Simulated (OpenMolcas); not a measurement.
# SiH3Cl (chlorosilane) at 6 levels

We compute a comparison of 6 runs (HF/3-21G, B3LYP/6-31G*, B2PLYP/aug-cc-pVDZ, PBE/aug-cc-pVDZ, SVWN5/aug-cc-pVDZ, MP2/aug-cc-pVDZ) of SiH3Cl (chlorosilane). 

Program for the calculation: OpenMolcas 26.06.

**1. The system as given**

The species is SiH3Cl (5 atoms), meant as a singlet with charge 0. As SMILES, `[SiH3]Cl`. The shape is that of a PBE0-D4/def2-TZVP optimisation.

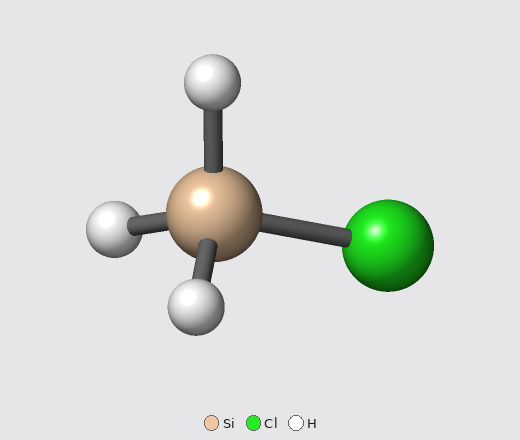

Viewed from a chosen angle; silicon light orange, chlorine green, hydrogen white.

**2. Energy and forces at HF/3-21G (run 1)**

mol.xyz reads:

```xyz
5

Si    -0.112000     0.018600    -0.030900
Cl     1.838300    -0.513500     0.329900
H     -0.950900    -0.488300     1.079100
H     -0.534700    -0.585700    -1.314900
H     -0.190800     1.495400    -0.104700
```

run.input reads:

```
>>> EXPORT MOLCAS_PRINT=2

&GATEWAY
  BasLib=$CurrDir
  Coord=mol.xyz
  Basis=3-21G
  Group=NoSym

&SEWARD

&SCF
  Thresholds=1e-10 1e-07 1e-07 1e-05
  PrOrbitals=1 1

&ALASKA
```

The basis set 3-21G is read from a file made from the Basis Set Exchange's data (not shown).

Command:

```
$ export MOLCAS_MEM=1860
$ pymolcas run.input > run.log
```

Output:

```text
--- Start Module: gateway ---
[...]
--- Stop Module: gateway /rc=_RC_ALL_IS_WELL_ ---
[...]
      Basis functions           32
[...]
--- Start Module: scf ---
[...]
       Convergence after  10 Iterations
[...]
::    Total SCF energy                               -746.4522092098
[...]
      Total spin, S                                     0.0000000000
[...]
      Total electronic charge=   34.000000
      Total            charge=   -0.000000
[...]
      Dipole Moment (debye):
      Origin of the operator (angstrom)=    0.9013   -0.2579    0.1566
                   X= -2.6378E+00               Y=  7.1981E-01               Z= -4.8823E-01           Total=  2.7775E+00
      Quadrupole Moment (debye*angstrom):
[...]
--- Stop Module: scf /rc=_RC_ALL_IS_WELL_ ---
--- Start Module: alaska ---
[...]
 *              Molecular gradients               *
 **************************************************
  Irreducible representation: a
 ------------------------------------------------------------------------------------------
                              X                       Y                       Z
 ------------------------------------------------------------------------------------------
  SI1               4.63154765326106E-02   -1.26239438862483E-02    8.53320104356881E-03
  CL2              -4.49937976321539E-02    1.22737158739614E-02   -8.32051767282760E-03
  H3               -8.23290273124222E-04   -4.93074059080501E-04    1.07889141231565E-03
  H4               -4.12573475417677E-04   -5.71373037850265E-04   -1.21917494251500E-03
  H5               -8.58151519242956E-05    1.41467510921123E-03   -7.23998405392501E-05
 ------------------------------------------------------------------------------------------
--- Stop Module: alaska /rc=_RC_ALL_IS_WELL_ ---
[...]
```

It took 1.9 s on 1 thread of Intel Xeon Platinum 8488C (Sapphire Rapids), shared host; peak memory 0.37 GiB.

**3. Energy and gradient at B3LYP/6-31G(d) (spherical functions) (run 2)**

mol.inp reads:

```
&gateway
 baslib=$CurrDir
 coord
 5
 angstrom
 Si      -0.112000       0.018600      -0.030900
 Cl       1.838300      -0.513500       0.329900
 H       -0.950900      -0.488300       1.079100
 H       -0.534700      -0.585700      -1.314900
 H       -0.190800       1.495400      -0.104700
 basis=6-31Gs
 group=NoSym

&seward
 gridinput
 Grid=UltraFine
 End of Grid

&scf
 ksdft=B3LYP
 thresholds=1e-10 1e-07 1e-07 1e-05
 prorbitals=1 1

&alaska
```

The basis set 6-31G* is read from a file made from the Basis Set Exchange's data (not shown).

Command:

```
$ export MOLCAS_MEM=1860
$ pymolcas mol.inp > mol.log
```

Output:

```text
--- Start Module: gateway ---
[...]
--- Stop Module: gateway /rc=_RC_ALL_IS_WELL_ ---
[...]
      Basis functions           42
[...]
--- Start Module: scf ---
[...]
       Convergence after  10 Iterations
[...]
::    Total KS-DFT energy                            -751.5258546899
[...]
      Total spin, S                                     0.0000000000
[...]
      Total electronic charge=   34.000000
      Total            charge=   -0.000000
[...]
      Dipole Moment (debye):
      Origin of the operator (angstrom)=    0.9013   -0.2579    0.1566
                   X= -1.5965E+00               Y=  4.3569E-01               Z= -2.9556E-01           Total=  1.6811E+00
      Quadrupole Moment (debye*angstrom):
[...]
--- Stop Module: scf /rc=_RC_ALL_IS_WELL_ ---
[...]
--- Start Module: alaska ---
[...]
 *              Molecular gradients               *
 **************************************************
  Irreducible representation: a
 ------------------------------------------------------------------------------------------
                              X                       Y                       Z
 ------------------------------------------------------------------------------------------
  SI1               6.83375435223610E-03   -1.85297916168325E-03    1.22698220338924E-03
  CL2              -8.73857396728184E-03    2.38238957486381E-03   -1.61375711195388E-03
  H3                7.02451736621867E-04   -6.16701547868637E-05   -9.39484922284350E-05
  H4                6.35792964167159E-04   -2.94833183782650E-05    3.62189319347728E-04
  H5                5.66574914271922E-04   -4.38256940019421E-04    1.18534081450961E-04
 ------------------------------------------------------------------------------------------
--- Stop Module: alaska /rc=_RC_ALL_IS_WELL_ ---
[...]
```

Run time: 7.8 s. Hardware: 1 thread of Intel Xeon Platinum 8488C (Sapphire Rapids), shared host; peak memory 0.38 GiB.

**4. A single-point energy at B2PLYP/aug-cc-pVDZ (run 3)**

mol.input reads:

```
&GATEWAY
 BasLib=$CurrDir
 Coord
 5
 angstrom
 Si      -0.112000       0.018600      -0.030900
 Cl       1.838300      -0.513500       0.329900
 H       -0.950900      -0.488300       1.079100
 H       -0.534700      -0.585700      -1.314900
 H       -0.190800       1.495400      -0.104700
 Basis=aug-cc-pVDZ
 Group=NoSym

&SEWARD
 GridInput
 Grid=UltraFine
 End of Grid

&SCF
 KSDFT=B2PLYP_SCF
 Thresholds=1e-10 1e-07 1e-07 1e-05
 PrOrbitals=1

&MBPT2
 Frozen=10
```

The basis set aug-cc-pVDZ is read from a file made from the Basis Set Exchange's data (not shown).

Command:

```
$ export MOLCAS_MEM=1860
$ pymolcas mol.input > mol.log
```

Output:

```text
--- Start Module: gateway ---
[...]
--- Stop Module: gateway /rc=_RC_ALL_IS_WELL_ ---
[...]
      Basis functions           81
[...]
--- Start Module: scf ---
[...]
       Convergence after  11 Iterations
[...]
::    Total KS-DFT energy                            -751.1745083021
[...]
      Total spin, S                                     0.0000000000
[...]
      Total electronic charge=   34.000000
      Total            charge=   -0.000000
[...]
      Dipole Moment (debye):
      Origin of the operator (angstrom)=    0.9013   -0.2579    0.1566
                   X= -1.3916E+00               Y=  3.7977E-01               Z= -2.5762E-01           Total=  1.4653E+00
      Quadrupole Moment (debye*angstrom):
[...]
--- Stop Module: scf /rc=_RC_ALL_IS_WELL_ ---
[...]
--- Start Module: mbpt2 ---
[...]
 ###    WARNING: MP2 implementation intended for RHF references only         ###
 ###############################################################################
MBPT2 WARNING: Reference function according to RunFile:KS-DFT
I'll assume you know what you're doing and continue
WARNING!
Default frozen orbitals as non valence orbitals is overwritten by user input.
Default values:   7
[...]
       Reference weight ( Cref**2 )         =        0.85797
::    Total MBPT2 energy                             -751.4898240364
[...]
      Total MBPT2 calculations                           0.17      0.19
--- Stop Module: mbpt2 /rc=_RC_ALL_IS_WELL_ ---
[...]
```

Run time: 15 s. Hardware: 1 thread of Intel Xeon Platinum 8488C (Sapphire Rapids), shared host; peak memory 0.45 GiB.

Runs 4 to 5 aren't shown in full; the table further down has their settings and results.

**5. The energy at MP2/aug-cc-pVDZ (run 6)**

mol.inp reads:

```
>>> EXPORT MOLCAS_PRINT=2
&GATEWAY
BASLIB
$CurrDir
COORD
5
angstrom
Si      -0.112000       0.018600      -0.030900
Cl       1.838300      -0.513500       0.329900
H       -0.950900      -0.488300       1.079100
H       -0.534700      -0.585700      -1.314900
H       -0.190800       1.495400      -0.104700
BASIS
aug-cc-pVDZ
GROUP
NoSym
&SEWARD
&SCF
THRESHOLDS
1e-10 1e-07 1e-07 1e-05
PRORBITALS
1 1
&MBPT2
FROZEN
10
```

The basis set aug-cc-pVDZ is read from a file made from the Basis Set Exchange's data (not shown).

Command:

```
$ export MOLCAS_MEM=1860
$ pymolcas mol.inp > mol.log
```

Output:

```text
--- Start Module: gateway ---
[...]
--- Stop Module: gateway /rc=_RC_ALL_IS_WELL_ ---
[...]
      Basis functions           81
[...]
--- Start Module: scf ---
[...]
       Convergence after  12 Iterations
[...]
::    Total SCF energy                               -750.2255407571
[...]
      Total spin, S                                     0.0000000000
[...]
      Total electronic charge=   34.000000
      Total            charge=   -0.000000
[...]
      Dipole Moment (debye):
      Origin of the operator (angstrom)=    0.9013   -0.2579    0.1566
                   X= -1.4703E+00               Y=  4.0125E-01               Z= -2.7220E-01           Total=  1.5481E+00
      Quadrupole Moment (debye*angstrom):
[...]
--- Stop Module: scf /rc=_RC_ALL_IS_WELL_ ---
[...]
--- Start Module: mbpt2 ---
[...]
WARNING!
Default frozen orbitals as non valence orbitals is overwritten by user input.
Default values:   7
[...]
       Reference weight ( Cref**2 )         =        0.90332
::    Total MBPT2 energy                             -750.4820380169
[...]
      Total MBPT2 calculations                           0.18      0.19
--- Stop Module: mbpt2 /rc=_RC_ALL_IS_WELL_ ---
[...]
```

Run time: 5.1 s. Hardware: 1 thread of Intel Xeon Platinum 8488C (Sapphire Rapids), shared host; peak memory 0.45 GiB.

**6. Overview of the runs**

| run | level | integration grid | task | energy (Eh) | dipole moment (D) of the reference | HOMO energy (eV) | LUMO energy (eV) | wall time |
| --- | --- | --- | --- | --- | --- | --- | --- | --- |
| 1 | HF/3-21G | – | gradient | -746.452209 | 2.78 | -12.30 | 3.00 | 1.9 s |
| 2 | B3LYP/6-31G* (spherical functions) | UltraFine | gradient | -751.525855 | 1.68 | -8.66 | -0.24 | 7.8 s |
| 3 | B2PLYP/aug-cc-pVDZ | UltraFine | energy | -751.259644 | 1.47 | -10.22 | 0.33 | 15 s |
| 4 | PBE/aug-cc-pVDZ | UltraFine | gradient | -751.182871 | 1.30 | -7.66 | -1.19 | 19 s |
| 5 | SVWN5/aug-cc-pVDZ | UltraFine | gradient | -748.851646 | 1.36 | -7.72 | -1.38 | 14 s |
| 6 | MP2/aug-cc-pVDZ | – | energy | -750.482038 | 1.55 | -12.28 | 1.04 | 5.1 s |

**7. What came out**

| quantity | value |
| --- | --- |
| run 6: total energy | -750.48204 Eh |
| run 6: dipole moment (mean-field density) | 1.55 D |
| run 6: HOMO energy (Hartree–Fock orbitals) | -12.28 eV |
| run 6: LUMO energy (Hartree–Fock orbitals) | 1.04 eV |
| run 6: HOMO–LUMO gap (Hartree–Fock orbitals) | 13.33 eV |
| run 6: correlation energy (10 core orbitals frozen) | -256.5 mEh |

Over runs 1, 2, 3, 4, 5 the dipole moment (its size) runs from 1.30 D (PBE/aug-cc-pVDZ) to 2.78 D (HF/3-21G). The two ends differ in method and basis. Over runs 1, 2, 3, 4, 5 the HOMO–LUMO gap runs from 6.33 eV (SVWN5/aug-cc-pVDZ) to 15.30 eV (HF/3-21G). For B2PLYP the log adds the whole second-order term; the table takes 0.27 of it, as the functional is defined. Totals of different functionals can't be ranked against each other. All runs together took 62 s, the longest 19 s.
